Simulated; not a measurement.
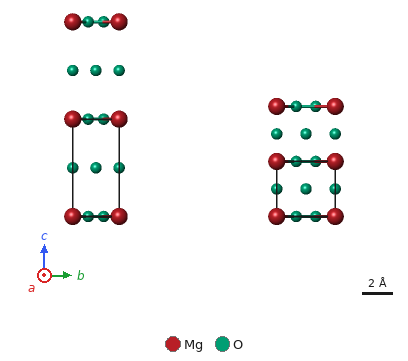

Two geometries of crystalline MgO$_{5}$ (a generated structure, set up in P6/mmm) (coarse preliminary run), drawn at one scale. One is the start of a relaxation, the other its converged end. A ball-and-stick model of the cell of the calculation, repeated 1 × 1 × 2 with one cell outlined, seen along the a axis.

Theory: DFT PBE, scalar-relativistic, plane waves, PAW. Set-up: plane-wave cutoff 420 eV; k-point mesh 6 × 6 × 4; occupations gaussian; smearing width 0.1 eV; no spin polarisation; cell and atoms relaxed; force threshold 0.04 eV/Å; at most 70 steps.

Which one is relaxed?

The left one is the relaxed one. The atoms keep their places relative to the cell (all moves are under 0.005 Å). Cell: a = b 4.608 → 3.656 Å (−20.7 %), c 3.759 → 6.646 Å (+76.8 %). Volume +11.3 %. Some distances before and after: Mg–O 2.661 → 2.111 Å, O–O 2.304 → 1.828 Å. The space group stays P6/mmm (No. 191). After 24 accepted moves (32 points after the start) the energy has fallen by 622 meV per atom. All forces vanish by symmetry, so only the cell relaxes. Pressure: −16.99 GPa at the start and 0.08 GPa at the end. The line search rejected the trial step at point 9 of the run. The SCF was repeated 7 times at an unchanged geometry on a basis and grid sized afresh for the cell, which shifted the energy by 81.4 meV per atom at most.

Limits of the set-up: the k-point mesh is coarse for a cell with partly filled bands; layers or molecules are held without a dispersion correction, so their spacing is unreliable.

Timing: the PBE cell relaxation behind this (6 atoms in its input) needed 77 s (wall time) on one thread of Arm Neoverse V2, with a peak memory of 0.33 GiB. Launch command: `dft run input.yaml --threads 1 --pin off --max-ram 2560MiB --backend cpu --events-out ev --progress --plain --runs-dir out`. The host was shared, and the program was a development build.
